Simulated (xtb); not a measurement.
# [BCOF2]+ (SMILES [O+]#CB(F)F): levels of theory compared

Wanted: a comparison of 4 runs (GFN-FF, GFN0-xTB, GFN1-xTB, GFN2-xTB) of [BCOF2]+. 

The results are computed with xtb 6.7.1.

1 further run of the same task is left out (set aside as unsound or not needed).

## Step 1: Starting point

[BCOF2]+ has 5 atoms, charge +1, and is taken as a singlet. SMILES: `[O+]#CB(F)F`. The shape is that of a GFN2-xTB optimisation.

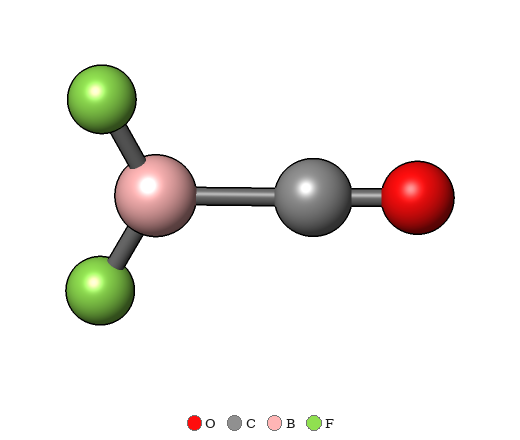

The structure, seen from a chosen angle (oxygen red, carbon grey, boron pink, fluorine green).

## Step 2: Energy and gradient at GFN-FF (run 1)

Input file xcontrol:

```
$chrg 1
$spin 0
$end
```

Input file start.xyz:

```xyz
5

O      0.93820    -1.31678     1.34611
C      0.44503    -0.63462     0.64109
B     -0.29058     0.40726    -0.41811
F     -1.34540    -0.00489    -0.99991
F      0.25275     1.54903    -0.56919
```

On the command line:

```sh
$ xtb --grad --gfnff --input xcontrol -- start.xyz > xtb.out
```

Standard output:

```text
* xtb version 6.7.1
[...]
         ::                     SUMMARY                     ::
         :::::::::::::::::::::::::::::::::::::::::::::::::::::
         :: total energy               0.901827629270 Eh    ::
         :: gradient norm              0.230524863344 Eh/a0 ::
         ::.................................................::
         :: bond energy               -0.669527584753 Eh    ::
         :: angle energy               0.002490652573 Eh    ::
         :: torsion energy             0.000000033553 Eh    ::
         :: repulsion energy           0.074177575525 Eh    ::
         :: electrostat energy         1.495833047840 Eh    ::
         :: dispersion energy         -0.001156438024 Eh    ::
         :: HB energy                  0.000000000000 Eh    ::
         :: XB energy                  0.000000000000 Eh    ::
         :: bonded atm energy          0.000010342555 Eh    ::
         :: external energy            0.000000000000 Eh    ::
         :: add. restraining           0.000000000000 Eh    ::
         :: total charge               1.000000000000 e     ::
[...]
molecular dipole:
                 x           y           z       tot (Debye)
 q only:       -0.388       0.536      -0.555       2.196
           -------------------------------------------------
          | TOTAL ENERGY                0.901827629270 Eh   |
          | GRADIENT NORM               0.230524863344 Eh/α |
           -------------------------------------------------
########################################################################
[WARNING] Runtime exception occurred
-1- gfnff_setup: Could not read topology file.
########################################################################
[...]
```

Standard error:

```text
normal termination of xtb
```

Wall time 0.014 s (1 thread of Arm Neoverse V1, shared host).

## Step 3: Energy and forces at GFN0-xTB (run 2)

Input file struc.xyz:

```xyz
5

O      0.938200    -1.316780     1.346110
C      0.445030    -0.634620     0.641090
B     -0.290580     0.407260    -0.418110
F     -1.345400    -0.004890    -0.999910
F      0.252750     1.549030    -0.569190
```

On the command line:

```sh
$ xtb struc.xyz --grad --chrg 1 --gfn 0 -P 1 > run.log 2> xtb.err
```

Standard output:

```text
* xtb version 6.7.1
[...]
          :  # basis functions                  20          :
[...]
          :  # electrons                        26          :
[...]
 Zeroth order Hamiltonian       ...        0 min,  0.000 sec ( 18.803%)
[...]
         ::                     SUMMARY                     ::
         :::::::::::::::::::::::::::::::::::::::::::::::::::::
         :: total energy             -12.728452864090 Eh    ::
         :: gradient norm              0.110835595887 Eh/a0 ::
         :: HOMO-LUMO gap              4.270791229978 eV    ::
         ::.................................................::
         :: H0 energy                -14.352992534553 Eh    ::
         :: repulsion energy           0.163700331985 Eh    ::
         :: electrostat energy         1.494141291605 Eh    ::
         :: -> Gsolv                   0.000000000000 Eh    ::
         ::    -> Gsasa                0.000000000000 Eh    ::
         ::    -> Gshift               0.000000000000 Eh    ::
         :: dispersion energy         -0.000745298971 Eh    ::
         :: short-range corr.         -0.032556654156 Eh    ::
         :: add. restraining           0.000000000000 Eh    ::
         :: total charge               1.000000000000 e     ::
         :::::::::::::::::::::::::::::::::::::::::::::::::::::
[...]
        13        2.0000           -0.4318893             -11.7523 (HOMO)
        14                         -0.2749406              -7.4815 (LUMO)
[...]
     #   Z          covCN         q      C6AA      α(0)
     1   8          0.856     0.004    15.001     5.197
     2   6          1.739     0.662    18.895     7.023
     3   5          2.328     0.399    33.642    10.593
     4   9          0.723    -0.033     9.701     3.589
     5   9          0.723    -0.033     9.703     3.589
[...]
     #   Z sym  total        # sym  WBO       # sym  WBO       # sym  WBO
 ---------------------------------------------------------------------------
     1   8      2.941 --     2      2.850
     2   6      3.681 --     1      2.850     3      0.782
     3   5      3.016 --     4      1.086     5      1.086     2      0.782
     4   9      1.168 --     3      1.086
     5   9      1.167 --     3      1.086
 ---------------------------------------------------------------------------
[...]
          | TOTAL ENERGY              -12.728452864090 Eh   |
          | GRADIENT NORM               0.110835595887 Eh/α |
          | HOMO-LUMO GAP               4.270791229978 eV   |
           -------------------------------------------------
[...]
```

Standard error:

```text
normal termination of xtb
```

Run time: 0.022 s. Hardware: 1 thread of Arm Neoverse V1, shared host.

Run 3 isn't shown in full; the table further down has it.

## Step 4: Energy and gradient at GFN2-xTB (run 4)

Input file input.inp:

```
$chrg 1
$spin 0
$end
```

Input file geom.xyz:

```xyz
5

O      0.93820000    -1.31678000     1.34611000
C      0.44503000    -0.63462000     0.64109000
B     -0.29058000     0.40726000    -0.41811000
F     -1.34540000    -0.00489000    -0.99991000
F      0.25275000     1.54903000    -0.56919000
```

On the command line:

```sh
$ xtb geom.xyz --gfn 2 --grad --json --input input.inp > geom.out 2> xtb.err
```

Standard output:

```text
* xtb version 6.7.1
[...]
          :  # basis functions                  20          :
[...]
          :  # electrons                        26          :
[...]
          :  Hamiltonian                  GFN2-xTB          :
[...]
          :  net charge                          1          :
          :  unpaired electrons                  0          :
[...]
   *** convergence criteria satisfied after 11 iterations ***
[...]
         ::                     SUMMARY                     ::
         :::::::::::::::::::::::::::::::::::::::::::::::::::::
         :: total energy             -16.412665750374 Eh    ::
         :: gradient norm              0.000679592287 Eh/a0 ::
         :: HOMO-LUMO gap              3.860022790995 eV    ::
         ::.................................................::
         :: SCC energy               -16.552578584738 Eh    ::
         :: -> isotropic ES            0.211391278413 Eh    ::
         :: -> anisotropic ES         -0.003825035148 Eh    ::
         :: -> anisotropic XC         -0.002264102639 Eh    ::
         :: -> dispersion             -0.001499563827 Eh    ::
         :: repulsion energy           0.139912834364 Eh    ::
         :: add. restraining           0.000000000000 Eh    ::
         :: total charge               1.000000000000 e     ::
         :::::::::::::::::::::::::::::::::::::::::::::::::::::
[...]
        13        2.0000           -0.7778542             -21.1665 (HOMO)
        14                         -0.6360010             -17.3065 (LUMO)
[...]
     #   Z          covCN         q      C6AA      α(0)
     1   8          0.856     0.271    11.939     4.633
     2   6          1.739     0.301    24.483     8.004
     3   5          2.328     0.559    20.616     8.774
     4   9          0.723    -0.065     9.938     3.723
     5   9          0.723    -0.065     9.942     3.724
[...]
molecular dipole:
                 x           y           z       tot (Debye)
 q only:        0.560      -0.795       0.805
   full:        0.632      -0.897       0.906       3.616
molecular quadrupole (traceless):
[...]
          | TOTAL ENERGY              -16.412665750374 Eh   |
          | GRADIENT NORM               0.000679592287 Eh/α |
          | HOMO-LUMO GAP               3.860022790995 eV   |
           -------------------------------------------------
[...]
```

Standard error:

```text
normal termination of xtb
```

It took 0.022 s on 1 thread of Arm Neoverse V1, shared host.

## Step 5: All runs side by side

| run | level | energy (Eh) | dispersion energy (kJ/mol) | largest force (eV/Å) | wall time |
| --- | --- | --- | --- | --- | --- |
| 1 | GFN-FF | 0.901828 | -3.04 | 7.021 | 0.014 s |
| 2 | GFN0-xTB | -12.728453 | -1.96 | 4.264 | 0.022 s |
| 3 | GFN1-xTB | -17.982614 | -2.41 | 0.375 | 0.018 s |
| 4 | GFN2-xTB | -16.412666 | -3.94 | 0.026 | 0.022 s |

## Step 6: Outcome

```
                             quantity         value
                  run 4: total energy  -16.41267 Eh
                   run 4: HOMO energy     -21.17 eV
                   run 4: LUMO energy     -17.31 eV
                 run 4: HOMO–LUMO gap       3.86 eV
             run 4: dispersion energy  -3.94 kJ/mol
      run 4: largest force on an atom    0.026 eV/Å
run 4: mean polarisability (D4 model)    28.9 bohr³
```

In words: Over runs 2, 3, 4 the HOMO–LUMO gap runs from 3.86 eV (GFN2-xTB) to 4.80 eV (GFN1-xTB). Force-field and semi-empirical energies have zeros of their own, so their totals don't compare. All runs together took 0.076 s, the longest 0.022 s.
